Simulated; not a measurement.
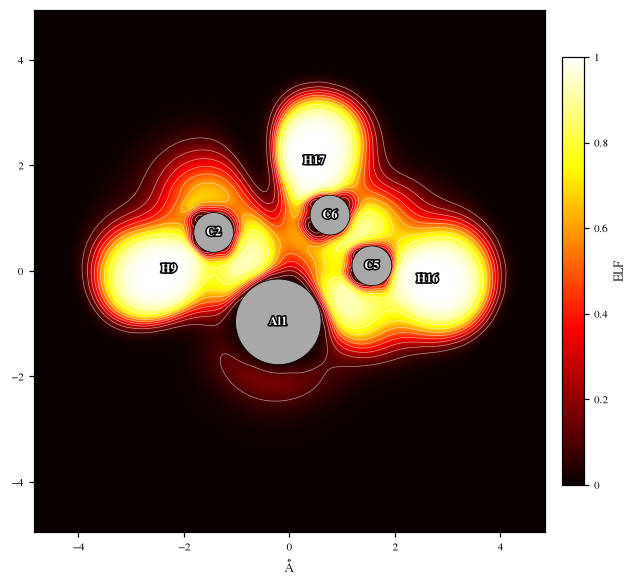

The picture shows: C$_{5}$H$_{11}$Al. Electron localisation function on the plane of atoms C5, Al1 and C6. Grey discs cover the atomic cores.

A transition-state structure; geometry: PBE0-D4/def2-TZVP.

Method: RKS PBE0-D4/def2-TZVPP.

Input file:

```
crystal:
  periodic: [false, false, false]
  atoms:
    - {symbol: Al, position_ang: [-0.067623, -0.328251, 0.143442]}
    - {symbol: C, position_ang: [0.166371, 1.739676, -0.053954]}
    - {symbol: C, position_ang: [-1.976803, -0.686165, 0.433384]}
    - {symbol: C, position_ang: [1.350156, -0.976442, 1.337939]}
    - {symbol: C, position_ang: [0.428796, -0.751729, -1.817956]}
    - {symbol: C, position_ang: [0.547744, 0.488581, -1.857613]}
    - {symbol: H, position_ang: [-0.562971, 2.322433, -0.614456]}
    - {symbol: H, position_ang: [1.161492, 2.172105, -0.145679]}
    - {symbol: H, position_ang: [-0.116509, 1.810246, 1.009280]}
    - {symbol: H, position_ang: [-2.304412, -0.284820, 1.398859]}
    - {symbol: H, position_ang: [-2.195479, -1.758313, 0.442749]}
    - {symbol: H, position_ang: [-2.602363, -0.229879, -0.339354]}
    - {symbol: H, position_ang: [2.343160, -0.657069, 1.008220]}
    - {symbol: H, position_ang: [1.204694, -0.595422, 2.354925]}
    - {symbol: H, position_ang: [1.361491, -2.068631, 1.404924]}
    - {symbol: H, position_ang: [0.512420, -1.643677, -2.411517]}
    - {symbol: H, position_ang: [0.749836, 1.447058, -2.293393]}
basis:
  gaussian: {orbitals: def2-TZVPP}
hamiltonian: {xc: pbe0, dispersion: d4}
output: {orbitals: {seedname: orbitals}}
```

Launched as:

```sh
dft run in.yaml --threads 4 --pin off --events-out ev --progress --plain --max-ram 46080MiB --backend cuda --devices 0, --max-vram 37GiB
```

> What do the fields say about this system?

The section cuts through Al, C and H sites. C–C (1.25 Å): the ELF peaks at about 0.90 between the atoms: a short, multiple covalent bond. C–H (1.07 Å): the ELF climbs to about 1 towards the hydrogen, as it does in any bond to H (an ordinary covalent bond to hydrogen). C–Al (2.07 Å): the ELF peaks at about 0.90 in the valence shell of C, 0.7 Å from its nucleus, and is about 0.70 at the midpoint. C–Al (2.25 Å): the ELF peaks at about 0.60 in the valence shell of C, 0.7 Å from its nucleus, and is about 0.40 at the midpoint.

Timing: the PBE0-D4/def2-TZVPP run behind this (17 atoms in its input) needed 2.4 s of wall time on one NVIDIA H100 GPU, with 4 threads of AMD EPYC 7R13. The host and GPU were shared, so the time is rough. The program was a development build.
